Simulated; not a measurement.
This input was run:

```
crystal:
  lattice:
    - [4.3067911036, 0.0, 0.0]
    - [0.0, 4.3067911036, 0.0]
    - [0.0, 0.0, 24.1360835835]
  atoms:
    - { symbol: Ac, position: [0.0, 0.0, 0.3173016686] }
    - { symbol: S, position: [0.5, 0.5, 0.3066284222] }
    - { symbol: Ac, position: [0.5, 0.5, 0.4366943142] }
    - { symbol: S, position: [0.0, 0.0, 0.4377657124] }
    - { symbol: Ac, position: [0.0, 0.0, 0.5633056834] }
    - { symbol: S, position: [0.5, 0.5, 0.5622342901] }
    - { symbol: Ac, position: [0.5, 0.5, 0.6826983294] }
    - { symbol: S, position: [0.0, 0.0, 0.6933715796] }
basis:
  ecutwfc: 600
  ecutrho_ratio: 5
kpoints:
  mp_grid: { grid: [8, 8, 1] }
  band_path:
    path: [[0.5, 0, 0], [0, 0, 0], [0.5, 0.5, 0], [0.5, 0, 0]]
    npoints: 12
hamiltonian:
  xc: pbe
scf:
  occupations: { method: gaussian, width: 0.1 }
  n_extra_bands: 42
output:
  forces: true
  eigenvalues: true
  hubbard: { sites: [{ species: Ac, l: f }] }
  populations: true
  fatbands: true
  write_density: true
  write_potential: true
  elf: true
  volumetric_format: npy
efield:
  axis: 3
  dipole_correction: true
  ramp_width: 0.04
```

Run as:
```bash
dft run input.yaml --threads 2 --pin off --max-ram 5632MiB --backend cpu --events-out ev --progress --plain --runs-dir out
```

What does the potential across the slab give for the work function?

The work function is 1.92 eV, the same on both faces. The two vacuum levels agree, so the slab has no net dipole along its normal. The outermost atoms are 9.3 Å apart, which leaves 14.8 Å of vacuum in a cell 24.1 Å high.

Spin-orbit coupling is left out, which matters for Ac.

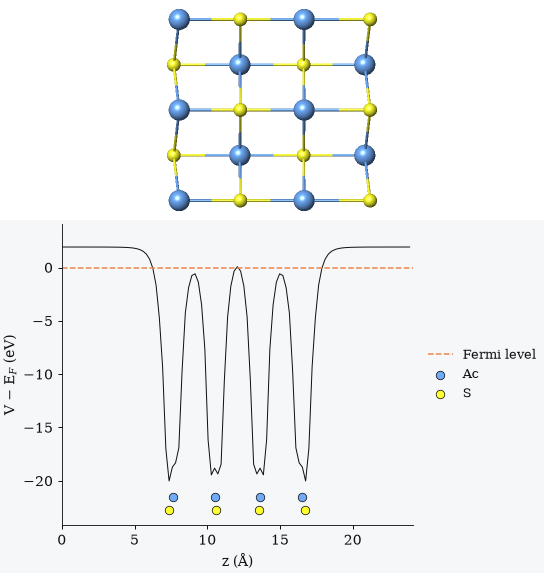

Plane-averaged electrostatic potential energy of an electron across the slab; circles at the bottom mark the heights of the atoms. The structure is drawn too.

The PBE single point behind this (8 atoms in its input) took 10 min (wall time) on 2 threads of Arm Neoverse N1, with a peak memory of 2.8 GiB. The host was shared with other jobs. The program was a development build.
